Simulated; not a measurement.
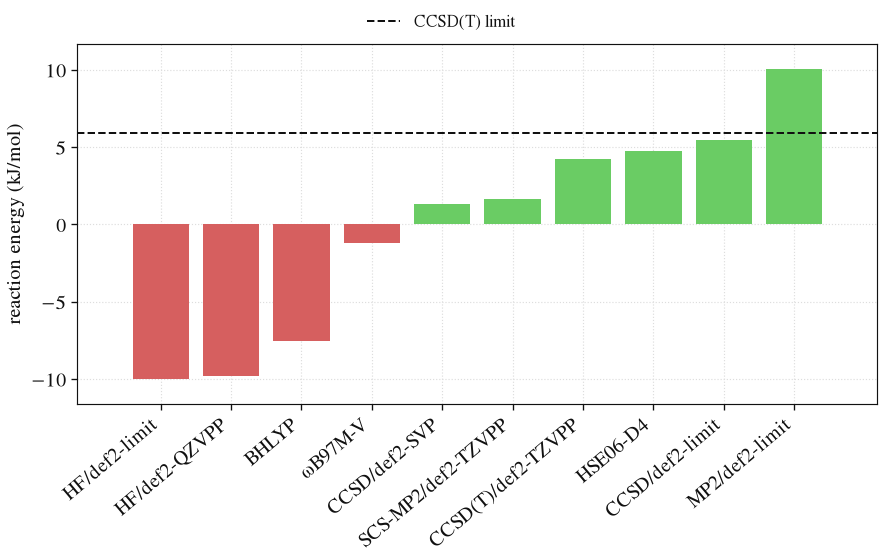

Electronic reaction energy of C₂H₉AsSi (CC[AsH][SiH3]) + CH₄O (CO) → CH₇AsOSi (CO[AsH][SiH3]) + C₂H₆ (CC) (SMILES in brackets) at several levels (functionals in def2-TZVPP unless a basis is named), isolated molecules at PBE0-D4 triple-zeta geometries, minima by their frequencies, no zero-point or thermal terms. The line is frozen-core CCSD(T) at the basis limit (MP2 extrapolated from triple and quadruple zeta, plus CCSD(T) less MP2 in a smaller set). No dispersion term is added to BHLYP. The distance of CCSD/def2-SVP, SCS-MP2/def2-TZVPP and CCSD(T)/def2-TZVPP to the limit includes basis error.

> What range do the values span, the line included?

From −10.0 kJ/mol (HF/def2-limit) to 10.0 kJ/mol (MP2/def2-limit).

> What do zero-point energy and temperature add?

Zero-point change −2.0 kJ/mol; at 298.15 K and 1 bar the CCSD(T) limit plus thermal terms gives an enthalpy of reaction of 4.0 and a free energy of 6.7 kJ/mol (harmonic PBE0-D4 modes, ideal gas).

Note: no scalar relativity up to krypton; outer-core shells are correlated without core-valence functions, which makes the correlated values less sure; one conformer of each flexible molecule.
